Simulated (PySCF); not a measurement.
# Run report: C3H5Cl, NMR shielding calculation

System: C3H5Cl.
Method: GIAO B3LYP/pcSseg-1 NMR shielding, non-relativistic, IEF-PCM dichloromethane (PySCF 2.14.0).

The geometry comes from this level: GFN2-xTB, MD frame at 9600 fs, 300 K. Figures and captions count atoms from 1; the log counts them from 0 in places.

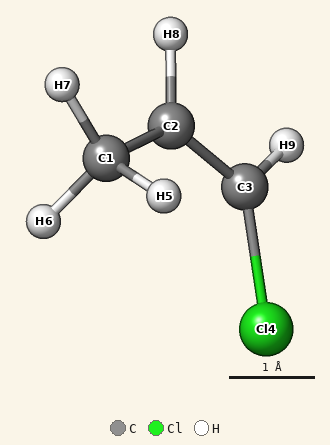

*The structure (ball-and-stick view, seen at a tilt; atoms are numbered from 1 in the order of the input).*

Bond lengths as drawn: C–C 1.36 to 1.50 Å, C–Cl 1.71 Å and C–H 1.04 to 1.13 Å.

Input
```
{"job": {"kind": "nmr", "xc": "B3LYP", "basis": "pcSseg-1", "pop": false, "solvent": "dichloromethane"}, "charge": 0, "multiplicity": 1}
C     -2.885645    -1.258421    -1.445024
C     -2.892517    -2.505464    -2.282968
C     -2.614831    -3.790686    -1.945170
Cl    -2.416739    -4.358350    -0.342560
H     -1.942427    -1.194449    -0.893256
H     -3.693570    -1.311770    -0.719647
H     -2.999543    -0.303188    -2.047152
H     -2.945252    -2.300820    -3.364946
H     -2.590776    -4.490305    -2.708215
```

The first line tells a small driver script what to run in PySCF; the rest is the geometry in Å.

Hardware: 1 CPU thread, shared host.

Command:
```bash
OMP_NUM_THREADS=1 python <driver script> task.json out
```

Output
```
coarse grid: 7984 points
cycle   1  E = -577.4387889391  dE =  2.808e-01  |g| = 2.950e-01  |ddm| = 2.635e+00
cycle   2  E = -577.4301014702  dE =  8.687e-03  |g| = 3.493e-01  |ddm| = 5.179e-01
cycle   3  E = -577.4602231583  dE = -3.012e-02  |g| = 8.483e-02  |ddm| = 3.038e-01
cycle   4  E = -577.4619558139  dE = -1.733e-03  |g| = 2.414e-02  |ddm| = 8.095e-02
cycle   5  E = -577.4620870301  dE = -1.312e-04  |g| = 5.768e-03  |ddm| = 1.929e-02
cycle   6  E = -577.4620944778  dE = -7.448e-06  |g| = 1.267e-03  |ddm| = 6.290e-03
final grid: 72232 points
cycle   7  E = -577.4892494827  dE = -1.506e-05  |g| = 5.129e-03  |ddm| = 1.407e-02
cycle   8  E = -577.4892459327  dE =  3.550e-06  |g| = 6.340e-03  |ddm| = 9.362e-03
cycle   9  E = -577.4892561884  dE = -1.026e-05  |g| = 3.014e-04  |ddm| = 5.546e-03
cycle  10  E = -577.4892562069  dE = -1.853e-08  |g| = 1.126e-04  |ddm| = 3.823e-04
cycle  11  E = -577.4892562097  dE = -2.815e-09  |g| = 3.409e-05  |ddm| = 1.003e-04
cycle  12  E = -577.4892562100  dE = -2.287e-10  |g| = 1.542e-05  |ddm| = 3.245e-05
```

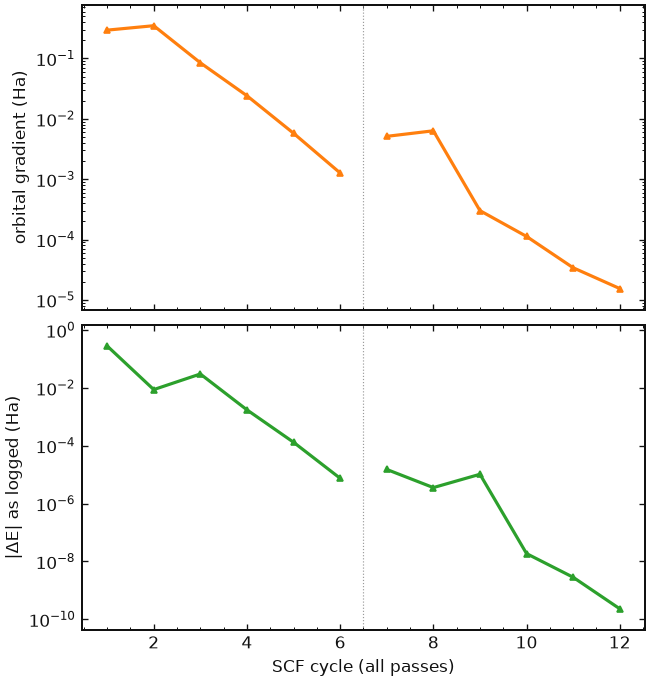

*Convergence of the self-consistent field: orbital gradient and size of the energy change against the SCF cycle. The dotted line marks the change from a coarse to the final integration grid.*

The first 6 cycles use a coarse grid, the final grid takes over at cycle 7, and the field converges after 12 cycles in all.

```
converged SCF energy = -577.4892562100

GIAO shielding tensors (ppm)
atom      isotropic    diamagn.    paramagn.     s11        s22        s33       span
  0 C      163.502     251.202     -87.700    151.227    160.901    178.378     27.150
  1 C       34.387     256.871    -222.483    -87.905     42.088    148.979    236.884
  2 C       47.603     249.085    -201.482    -62.648     85.816    119.639    182.287
  3 Cl     771.394    1148.242    -376.848    542.527    852.867    918.788    376.261
  4 H       29.502      35.388      -5.886     25.024     28.999     34.482      9.458
  5 H       29.649      29.421       0.228     25.370     28.797     34.781      9.411
  6 H       28.713      30.089      -1.376     24.886     26.816     34.435      9.549
  7 H       24.992      26.433      -1.440     22.636     24.230     28.111      5.475
  8 H       26.200      25.919       0.281     22.137     27.477     28.986      6.849
```

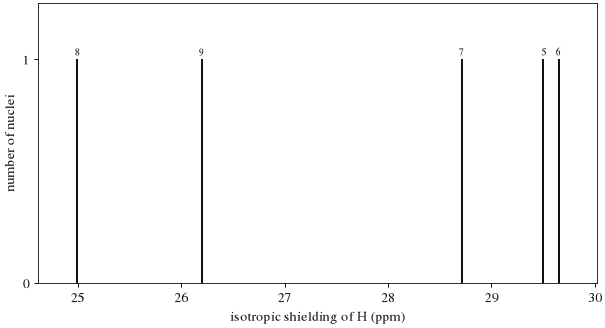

*Isotropic shieldings of the hydrogen nuclei in this fixed geometry, labelled by atom number; shielding grows to the right, so chemical shift grows to the left.*

The least shielded is H8 (25.0 ppm), the most shielded H6 (29.6 ppm).

Results in brief

| quantity | value |
| --- | --- |
| outcome | converged |
| total energy | −577.489256 hartree |
| HOMO | −6.85 eV |
| LUMO | −0.27 eV |
| dipole moment | 1.92 D |
| isotropic shielding, C | 34.4 to 163.5 ppm |
| isotropic shielding, Cl | 771.4 ppm |
| isotropic shielding, H | 25.0 to 29.6 ppm |
| wall time | 3.9 s |
| peak memory | 0.5 GiB |

Hardware: one thread of AMD EPYC 7B13. The machine was shared with other jobs.
